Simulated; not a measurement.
# Single-point calculation, with input and output: La2Pt6C

System: La2Pt6C (slab, 9 atoms in the cell).
Method: DFT, PBEsol, plane waves, PAW.

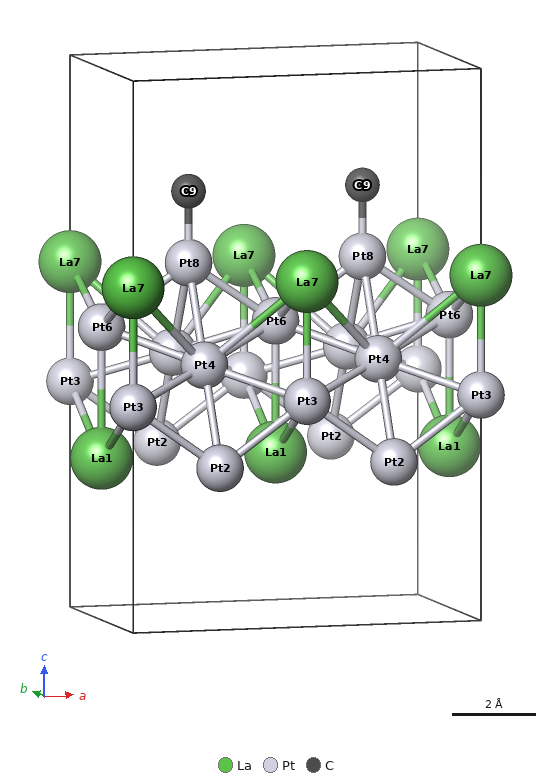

**Figure 1.** The input geometry (ball-and-stick view of the 2 × 1 repeat of the cell, with the vacuum cut short, seen slightly off an axis; atoms are numbered from 1 in the order of the input). An atom can appear more than once, as a periodic image.

## Input
```yaml
crystal:
  lattice:
    - [4.3734319752, 0.0, 0.0]
    - [0.0, 5.3808102183, 0.0]
    - [0.0, 0.0, 23.659918342]
  atoms:
    - { symbol: La, position: [0.0, 0.5, 0.3592573684] }
    - { symbol: Pt, position: [0.5, 0.0, 0.3592573684] }
    - { symbol: Pt, position: [0.0, 0.0, 0.4249087409] }
    - { symbol: Pt, position: [0.5, 0.2489420761, 0.4584052088] }
    - { symbol: Pt, position: [0.5, 0.7510579239, 0.4584052088] }
    - { symbol: Pt, position: [0.0, 0.5, 0.4939646489] }
    - { symbol: La, position: [0.0, 0.0, 0.5477553468] }
    - { symbol: Pt, position: [0.5, 0.5, 0.5568857745] }
    - { symbol: C, position: [0.5, 0.5, 0.6302993532] }
basis:
  ecutwfc: 420
kpoints:
  mp_grid: { grid: [7, 6, 1] }
hamiltonian:
  xc: pbesol
scf:
  occupations: { method: gaussian, width: 0.1 }
  max_iter: 100
output:
  forces: true
  eigenvalues: true
efield:
  axis: 3
  dipole_correction: true
  ramp_width: 0.04
magnetization:
  spin_polarized: "yes please"
```

Run on 4 threads of Arm Neoverse V2, 24 GiB of memory available, shared host.

Run as:
```bash
dft run input.yaml --threads 4 --pin off --max-ram 10240MiB --backend cpu --events-out ev --progress --plain --runs-dir out
```

## The program's output
```
Error: YAML parse error: error: line 33 column 19: invalid boolean (strict mode expects true/false)
  --> <input>:33:19
   |
31 |   ramp_width: 0.04
32 | magnetization:
33 |   spin_polarized: "yes please"
   |                   ^ invalid boolean (strict mode expects true/false)
```

## Outcome

```csv
quantity,value
outcome,refused by the program
```

This input holds a deliberate fault: a value of the wrong type (`magnetization.spin_polarized`). The program refused the input: “YAML parse error: error: line 33 column 19: invalid boolean (strict mode expects true/false) --> <input>:33:19 | 31 | ramp_width: 0.04 32 | magnetization: 33 | spin_polarized: "yes please" | ^ invalid boolean (strict mode expects true/false)”

Cost: the run behind this (9 atoms in its input) lasted 0.02 s of wall time on 4 threads of Arm Neoverse V2. The machine was shared, and the program was a development build.
